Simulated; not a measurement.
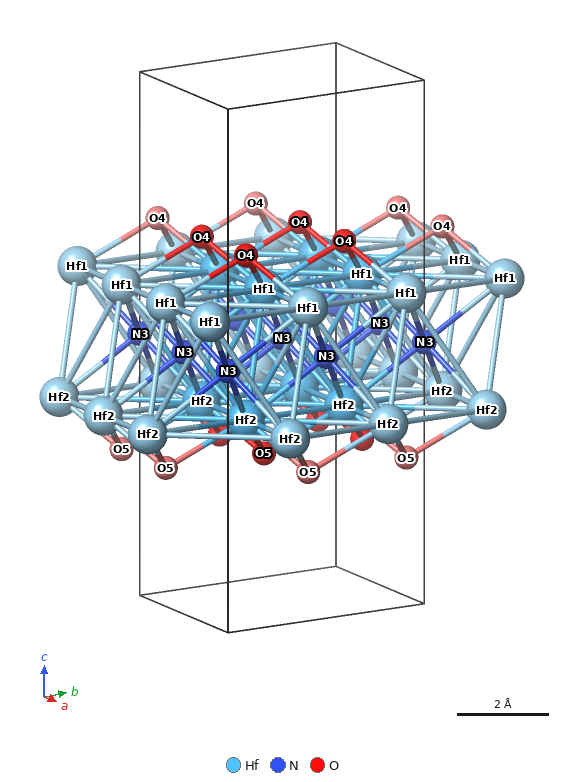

Fig. 1: The structure as given in the input (ball-and-stick view of the 2 × 2 repeat of the cell, with the vacuum cut short, seen slightly off an axis; neighbours outside the cell are drawn fainter; atoms are numbered from 1 in the order of the input). Near neighbours in the crystal (not all of them lie inside the picture): Hf has 9 Hf at 3.21 to 3.25 Å, 3 N at 2.29 Å and 3 O at 2.10 Å; N has 6 Hf at 2.29 Å; O has 3 Hf at 2.10 Å.

**Single-point calculation, with input and output: Hf2NO2**

The run: single-point calculation of Hf2NO2 (slab, 5 atoms in the cell). Method and program: DFT, r2SCAN, plane waves, PAW.

The run did not end well. Figures and captions count atoms from 1; the log counts them from 0 in places.

**Input**
```yaml
crystal:
  lattice:
    - [3.2142605304, 0.0, 0.0]
    - [-1.6071302652, 2.7836312737, 0.0]
    - [0.0, 0.0, 34.0]
  atoms:
    - { symbol: Hf, position: [0.3333333333, 0.6666666667, 0.5392837024] }
    - { symbol: Hf, position: [0.6666666667, 0.3333333333, 0.4607162976] }
    - { symbol: "N", position: [0.0, 0.0, 0.5] }
    - { symbol: O, position: [0.6666666667, 0.3333333333, 0.5684107839] }
    - { symbol: O, position: [0.3333333333, 0.6666666667, 0.4315892161] }
  periodic: [true, true, false]
basis:
  ecutwfc: 500
kpoints:
  mp_grid: { grid: [12, 12, 1] }
hamiltonian:
  xc: r2scan
scf:
  occupations: { method: gaussian, width: 0.1 }
  mixing: { algorithm: anderson, beta: 0.005, ndim: 1 }
  max_iter: 50
output:
  forces: true
  eigenvalues: true
  stress: true
```

Machine: 1 thread of Intel Xeon @ 2.50GHz (Skylake/Cascade Lake), 189 GiB of memory available, shared host.

Launch command:
```bash
dft run input.yaml --threads 1 --pin off --max-ram 2560MiB --backend cpu --events-out ev --progress --plain --runs-dir out
```

**What the program printed**
```
Engine: dft, x86_64-unknown-linux-gnu
Pseudopotentials: kind: paw
Pseudopotential: Hf, paw, valence charge 26, recommended cutoff 500 eV (meta_gga), Hf.paw
Pseudopotential: N, paw, valence charge 5, recommended cutoff 500 eV (meta_gga), N.paw
Pseudopotential: O, paw, valence charge 6, recommended cutoff 500 eV (meta_gga), O.paw
Functional definition: r2SCAN
  parameter k0 = 0.174
  parameter k1 = 0.065
  parameter a1 = 4.9479
  exchange = r2scan_x(k0 = k0, k1 = k1, a1 = a1)
  correlation = r2scan_c
Crystal: 5 atoms, lattice volume = 304.209 Å³
Basis set: ecut = 500 eV, 7665 PW (Γ), exchange–correlation on 96×96×1000 points (64 copies of the dense FFT grid, shifted against one another)
Bands: 42, of which v1, the nominal top of the filled ones, is band 35 counted from 1 (34 counted from 0)
Symmetry: 12 space group operations
Space group: P-3m1 (ITA 164), of the structure as read, at distance tolerance 6.7e-5 Å
k-points: 19 of 144
Non-local potential: Hf, projectors of the file, l = 0: 3, l = 1: 2, l = 2: 2, l = 3: 3
Non-local potential: N, projectors of the file, l = 0: 2, l = 1: 2, l = 2: 1
Non-local potential: O, projectors of the file, l = 0: 2, l = 1: 2, l = 2: 1
PAW form: soft (Blöchl's): semilocal exchange-correlation on the pseudo side does not see the compensation charge
PAW frozen core: Hf, regenerated for the run's functional (the file was generated under x = pbe(κ = 0.804, μ = 0.2195149727645171), c = pbe(β = 0.06672455060314922))
PAW frozen core: N, regenerated for the run's functional (the file was generated under x = pbe(κ = 0.804, μ = 0.2195149727645171), c = pbe(β = 0.06672455060314922))
PAW frozen core: O, regenerated for the run's functional (the file was generated under x = pbe(κ = 0.804, μ = 0.2195149727645171), c = pbe(β = 0.06672455060314922))
PAW one-centre angular grid: Hf, 974 points (default); XC on 160 Gauss nodes
PAW one-centre angular grid: N, 302 points (default); XC on 160 Gauss nodes
PAW one-centre angular grid: O, 302 points (default); XC on 160 Gauss nodes
Initial density: superposition of atomic densities (neutral atoms: chi_scale 0, normalization atom), corrected by the library's trained network
Initial wavefunctions: pseudopotential atomic-orbital guess
Functional: x = r2scan, c = r2scan; τ floored in thin density (d = 2e-4 eV/Å³)
SCF iter   1: F=—  HF=-32996.580021 eV  |F-HF|=—  |Δ(HF+E_count)|=         —  Δρ=5.19e-3  dr2=6.53e-2  dr2_τ=3.11e-1  ethr=1.77e-3  ⟨swp⟩=11.9  Hψ=5184  notcnv=0
preconditioner: auto → LDOS  [metal: Δε(μ)=0.050 eV  Ē_g=18.944 eV  σ=0.100 eV  W_gap=0.27  n_scr=22 (ndim 1)  ℏωp=17.2 eV  f_vac=0.785  D(μ)=2.70/eV (n_scr^D=12)  β=0.005 kept]
SCF iter   2: F=—  HF=-32996.699815 eV  |F-HF|=—  |Δ(HF+E_count)|=   1.20e-1  Δρ=5.90e-3  dr2=9.21e-2  dr2_τ=3.21e-3  ethr=9.46e-5  ⟨swp⟩=3.0  Hψ=2152  notcnv=0  defer=37
SCF iter   3: F=—  HF=-32996.698406 eV  |F-HF|=—  |Δ(HF+E_count)|=   1.41e-3  Δρ=5.87e-3  dr2=9.10e-2  dr2_τ=3.70e-3  ethr=9.46e-5  ⟨swp⟩=1.1  Hψ=791  notcnv=0  defer=37
SCF iter   4: F=—  HF=-32996.697705 eV  |F-HF|=—  |Δ(HF+E_count)|=   7.00e-4  Δρ=5.83e-3  dr2=9.01e-2  dr2_τ=3.67e-3  ethr=9.46e-5  ⟨swp⟩=1.4  Hψ=813  notcnv=0  defer=37
SCF iter   5: F=—  HF=-32996.696884 eV  |F-HF|=—  |Δ(HF+E_count)|=   8.21e-4  Δρ=5.80e-3  dr2=8.93e-2  dr2_τ=3.63e-3  ethr=9.46e-5  ⟨swp⟩=1.6  Hψ=855  notcnv=0  defer=37
SCF iter   6: F=—  HF=-32996.696157 eV  |F-HF|=—  |Δ(HF+E_count)|=   7.27e-4  Δρ=5.77e-3  dr2=8.84e-2  dr2_τ=3.59e-3  ethr=9.46e-5  ⟨swp⟩=1.3  Hψ=817  notcnv=0  defer=37
SCF iter   7: F=—  HF=-32996.695432 eV  |F-HF|=—  |Δ(HF+E_count)|=   7.24e-4  Δρ=5.73e-3  dr2=8.75e-2  dr2_τ=3.55e-3  ethr=9.46e-5  ⟨swp⟩=1.5  Hψ=810  notcnv=0  defer=37
SCF iter   8: F=—  HF=-32996.694765 eV  |F-HF|=—  |Δ(HF+E_count)|=   6.68e-4  Δρ=5.70e-3  dr2=8.67e-2  dr2_τ=3.50e-3  ethr=9.46e-5  ⟨swp⟩=1.2  Hψ=798  notcnv=0  defer=37
SCF iter   9: F=—  HF=-32996.694124 eV  |F-HF|=—  |Δ(HF+E_count)|=   6.41e-4  Δρ=5.66e-3  dr2=8.58e-2  dr2_τ=3.46e-3  ethr=9.46e-5  ⟨swp⟩=1.4  Hψ=806  notcnv=0  defer=37
SCF iter  10: F=—  HF=-32996.693441 eV  |F-HF|=—  |Δ(HF+E_count)|=   6.82e-4  Δρ=5.63e-3  dr2=8.50e-2  dr2_τ=3.41e-3  ethr=9.46e-5  ⟨swp⟩=1.5  Hψ=867  notcnv=0  defer=37
SCF iter  11: F=—  HF=-32996.692735 eV  |F-HF|=—  |Δ(HF+E_count)|=   7.07e-4  Δρ=5.60e-3  dr2=8.42e-2  dr2_τ=3.37e-3  ethr=9.46e-5  ⟨swp⟩=1.4  Hψ=840  notcnv=0  defer=37
SCF iter  12: F=—  HF=-32996.692083 eV  |F-HF|=—  |Δ(HF+E_count)|=   6.52e-4  Δρ=5.56e-3  dr2=8.34e-2  dr2_τ=3.33e-3  ethr=9.46e-5  ⟨swp⟩=1.4  Hψ=799  notcnv=0  defer=37
SCF iter  13: F=—  HF=-32996.691466 eV  |F-HF|=—  |Δ(HF+E_count)|=   6.17e-4  Δρ=5.53e-3  dr2=8.26e-2  dr2_τ=3.28e-3  ethr=9.46e-5  ⟨swp⟩=1.5  Hψ=842  notcnv=0  defer=37
SCF iter  14: F=—  HF=-32996.690828 eV  |F-HF|=—  |Δ(HF+E_count)|=   6.37e-4  Δρ=5.50e-3  dr2=8.18e-2  dr2_τ=3.24e-3  ethr=9.46e-5  ⟨swp⟩=1.3  Hψ=850  notcnv=0  defer=37
SCF iter  15: F=—  HF=-32996.690226 eV  |F-HF|=—  |Δ(HF+E_count)|=   6.03e-4  Δρ=5.47e-3  dr2=8.11e-2  dr2_τ=3.20e-3  ethr=9.46e-5  ⟨swp⟩=1.2  Hψ=779  notcnv=0  defer=37
SCF iter  16: F=—  HF=-32996.689642 eV  |F-HF|=—  |Δ(HF+E_count)|=   5.84e-4  Δρ=5.44e-3  dr2=8.03e-2  dr2_τ=3.16e-3  ethr=9.46e-5  ⟨swp⟩=1.3  Hψ=800  notcnv=0  defer=37
SCF iter  17: F=—  HF=-32996.689071 eV  |F-HF|=—  |Δ(HF+E_count)|=   5.71e-4  Δρ=5.41e-3  dr2=7.96e-2  dr2_τ=3.13e-3  ethr=9.46e-5  ⟨swp⟩=1.2  Hψ=764  notcnv=0  defer=37
SCF iter  18: F=—  HF=-32996.688511 eV  |F-HF|=—  |Δ(HF+E_count)|=   5.59e-4  Δρ=5.38e-3  dr2=7.88e-2  dr2_τ=3.09e-3  ethr=9.46e-5  ⟨swp⟩=1.2  Hψ=779  notcnv=0  defer=37
SCF iter  19: F=—  HF=-32996.687978 eV  |F-HF|=—  |Δ(HF+E_count)|=   5.33e-4  Δρ=5.35e-3  dr2=7.81e-2  dr2_τ=3.05e-3  ethr=9.46e-5  ⟨swp⟩=1.3  Hψ=770  notcnv=0  defer=37
SCF iter  20: F=—  HF=-32996.687450 eV  |F-HF|=—  |Δ(HF+E_count)|=   5.28e-4  Δρ=5.31e-3  dr2=7.73e-2  dr2_τ=3.01e-3  ethr=9.46e-5  ⟨swp⟩=1.1  Hψ=766  notcnv=0  defer=37
SCF iter  21: F=-32996.610707 eV  HF=-32996.686916 eV  |F-HF|=7.62e-2  |Δ(HF+E_count)|=   5.34e-4  Δρ=5.28e-3  dr2=7.66e-2  dr2_τ=2.97e-3  ethr=9.46e-5  ⟨swp⟩=1.3  Hψ=855  notcnv=0  defer=37
SCF iter  22: F=-32996.611561 eV  HF=-32996.686422 eV  |F-HF|=7.49e-2  |Δ(HF+E_count)|=   4.94e-4  Δρ=5.25e-3  dr2=7.58e-2  dr2_τ=2.93e-3  ethr=9.46e-5  ⟨swp⟩=1.2  Hψ=843  notcnv=0  defer=37
SCF iter  23: F=-32996.612395 eV  HF=-32996.685915 eV  |F-HF|=7.35e-2  |Δ(HF+E_count)|=   5.07e-4  Δρ=5.22e-3  dr2=7.51e-2  dr2_τ=2.89e-3  ethr=9.46e-5  ⟨swp⟩=1.1  Hψ=851  notcnv=0  defer=37
SCF iter  24: F=-32996.613221 eV  HF=-32996.685429 eV  |F-HF|=7.22e-2  |Δ(HF+E_count)|=   4.85e-4  Δρ=5.19e-3  dr2=7.44e-2  dr2_τ=2.86e-3  ethr=9.46e-5  ⟨swp⟩=1.2  Hψ=841  notcnv=0  defer=37
SCF iter  25: F=-32996.614048 eV  HF=-32996.684969 eV  |F-HF|=7.09e-2  |Δ(HF+E_count)|=   4.61e-4  Δρ=5.16e-3  dr2=7.37e-2  dr2_τ=2.82e-3  ethr=9.46e-5  ⟨swp⟩=1.1  Hψ=856  notcnv=0  defer=37
SCF iter  26: F=-32996.614851 eV  HF=-32996.684505 eV  |F-HF|=6.97e-2  |Δ(HF+E_count)|=   4.64e-4  Δρ=5.13e-3  dr2=7.30e-2  dr2_τ=2.78e-3  ethr=9.46e-5  ⟨swp⟩=1.2  Hψ=854  notcnv=0  defer=37
SCF iter  27: F=-32996.615657 eV  HF=-32996.684071 eV  |F-HF|=6.84e-2  |Δ(HF+E_count)|=   4.34e-4  Δρ=5.10e-3  dr2=7.23e-2  dr2_τ=2.75e-3  ethr=9.46e-5  ⟨swp⟩=1.0  Hψ=837  notcnv=0  defer=37
SCF iter  28: F=-32996.616440 eV  HF=-32996.683636 eV  |F-HF|=6.72e-2  |Δ(HF+E_count)|=   4.35e-4  Δρ=5.07e-3  dr2=7.16e-2  dr2_τ=2.71e-3  ethr=9.46e-5  ⟨swp⟩=1.2  Hψ=850  notcnv=0  defer=37
SCF iter  29: F=-32996.617175 eV  HF=-32996.683194 eV  |F-HF|=6.60e-2  |Δ(HF+E_count)|=   4.42e-4  Δρ=5.04e-3  dr2=7.09e-2  dr2_τ=2.68e-3  ethr=9.46e-5  ⟨swp⟩=1.2  Hψ=877  notcnv=0  defer=37
SCF iter  30: F=-32996.617900 eV  HF=-32996.682781 eV  |F-HF|=6.49e-2  |Δ(HF+E_count)|=   4.13e-4  Δρ=5.01e-3  dr2=7.02e-2  dr2_τ=2.64e-3  ethr=9.46e-5  ⟨swp⟩=1.1  Hψ=838  notcnv=0  defer=37
SCF iter  31: F=-32996.620995 eV  HF=-32996.682408 eV  |F-HF|=6.14e-2  |Δ(HF+E_count)|=   3.72e-4  Δρ=4.94e-3  dr2=6.88e-2  dr2_τ=2.59e-3  ethr=1.45e-6  ⟨swp⟩=15.0  Hψ=5107  notcnv=0
Mixer restart at iter 31: flushing history
iteration 31: the SCF's residuals had fallen too slowly under its mixing. It goes on by minimising its free energy, and can end on another state than longer mixing would; under `scf.algorithm: density_mixing` no SCF does so, but by `scf.convergence.dm_fallback`
SCF iter  32: F=—  HF=-32996.701597 eV  |F-HF|=—  |Δ(HF+E_count)|=   1.92e-2  Δρ=3.97e-3  dr2=3.73e-2  dr2_τ=4.69e-3  ethr=1.45e-6  ⟨swp⟩=14.0  Hψ=10306  notcnv=0
SCF iter  33: F=—  HF=-32996.664591 eV  |F-HF|=—  |Δ(HF+E_count)|=   3.70e-2  Δρ=7.51e-4  dr2=2.51e-3  dr2_τ=1.46e-4  ethr=1.45e-6  ⟨swp⟩=12.3  Hψ=6178  notcnv=0
SCF iter  34: F=—  HF=-32996.664124 eV  |F-HF|=—  |Δ(HF+E_count)|=   4.67e-4  Δρ=1.42e-4  dr2=5.14e-5  dr2_τ=5.67e-6  ethr=1.45e-6  ⟨swp⟩=9.1  Hψ=5402  notcnv=0
SCF iter  35: F=—  HF=-32996.664099 eV  |F-HF|=—  |Δ(HF+E_count)|=   2.46e-5  Δρ=3.07e-5  dr2=7.93e-6  dr2_τ=3.40e-7  ethr=7.45e-8  ⟨swp⟩=5.5  Hψ=3624  notcnv=0
SCF iter  36: F=—  HF=-32996.664097 eV  |F-HF|=—  |Δ(HF+E_count)|=   2.12e-6  Δρ=8.02e-6  dr2=1.96e-7  dr2_τ=1.86e-8  ethr=1.15e-8  ⟨swp⟩=5.9  Hψ=3167  notcnv=0
```

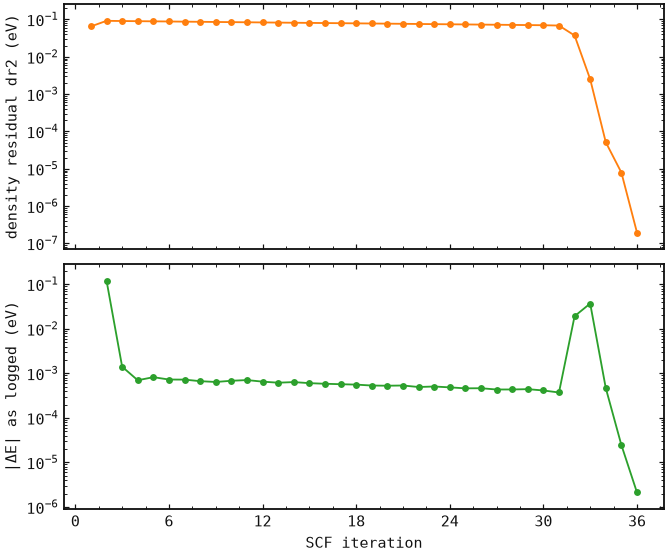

Fig. 2: Convergence of the self-consistent field: density residual dr2 and size of the energy change against the SCF iteration. The run ended after 36 iterations.

**Outcome**

| quantity | value |
| --- | --- |
| outcome | stopped at the time limit |
| wall time | 6.7 min |
| peak memory | 1.3 GiB |

**What went wrong**

A setting was made wrong on purpose: mixing far too weak (`scf.mixing`). So small a step barely moves the density in each iteration. The run was cut off by its time limit, so the output is incomplete.
